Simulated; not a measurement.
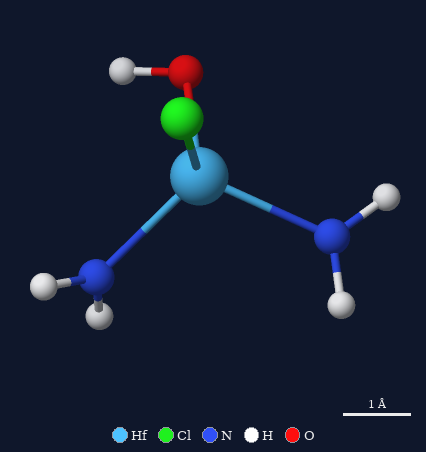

Starting structure of HfN2H5OCl. A ball-and-stick model, seen face on.

The run prepares the start of a later molecular dynamics calculation, from a guessed geometry.

Method: RHF/def2-SVP.

Input
```yaml
crystal:
  periodic: [false, false, false]
  atoms:
    - { symbol: Hf, position_ang: [0.0, 0.0, 0.0] }
    - { symbol: Cl, position_ang: [0.0, 0.0, 2.52] }
    - { symbol: "N", position_ang: [2.084, 0.0, -0.7359] }
    - { symbol: H, position_ang: [2.5823, -0.918, -0.9166] }
    - { symbol: H, position_ang: [2.5853, 0.918, -0.9082] }
    - { symbol: O, position_ang: [-0.975, 1.6891, -0.6893] }
    - { symbol: H, position_ang: [-1.9328, 1.4584, -0.9117] }
    - { symbol: "N", position_ang: [-1.0409, -1.8034, -0.7359] }
    - { symbol: H, position_ang: [-1.5759, -2.4197, -0.0595] }
    - { symbol: H, position_ang: [-1.0055, -2.0526, -1.7656] }
basis:
  gaussian: { orbitals: def2-SVP }
hamiltonian:
  xc: hf
relax:
  f_tol: 0.02
  max_steps: 40
output:
  orbitals: {}
```

Run as
```bash
dft run input.yaml --threads 1 --pin off --max-ram 2048MiB --backend cpu --events-out ev --progress --plain --runs-dir out
```

What does the optimiser find from here?

The largest move after the best rigid fit is that of H7, 0.74 Å. Largest moves by element: H 0.74 Å, N 0.27 Å, O 0.25 Å, Cl 0.24 Å, Hf 0.11 Å. Some distances before and after: Hf1–N3 2.210 → 2.042 Å, Hf1–N8 2.208 → 2.049 Å, Hf1–O6 2.069 → 1.930 Å, Hf1–Cl2 2.520 → 2.427 Å. Bond angles that change, for instance: Hf1–O6–H7 109.5° → 168.5°, H4–N3–H5 120.0° → 108.1°, Hf1–N3–H4 120.0° → 125.7°. Among other motions, groups turn about Hf1–N8 by about 40°, Hf1–N3 by about 30°. Over 16 geometry steps the energy falls by 154.0 kJ/mol. Largest force component: 3.1 eV/Å at the start, 0.019 eV/Å at the end. The forces were under the threshold at step 10 (counted from 0), but the run went on from there. The run took 79 s on 1 thread of Arm Neoverse V1, with other jobs on the host, peak memory 0.26 GiB.

The structure at the end:

```xyz
10

Hf   -0.0507   -0.0987    0.0247
Cl   -0.0165   -0.2270    2.4476
N     1.8200   -0.0033   -0.7884
H     2.5683   -0.6550   -0.6195
H     2.1733    0.7336   -1.3746
O    -1.0010    1.4761   -0.5608
H    -1.6090    2.1239   -0.8638
N    -0.8882   -1.8318   -0.6792
H    -1.7496   -2.2460   -0.3637
H    -0.5251   -2.4000   -1.4250
```

After the run, drawn alike:

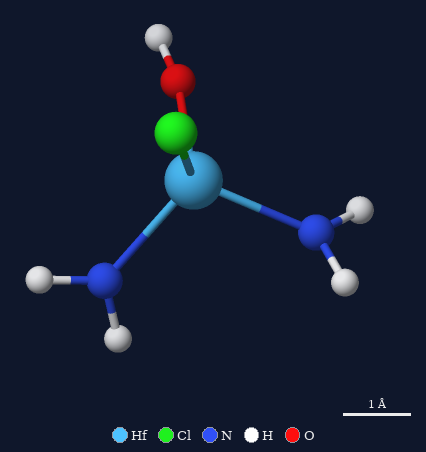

Limits of the set-up: Hartree-Fock leaves out electron correlation.
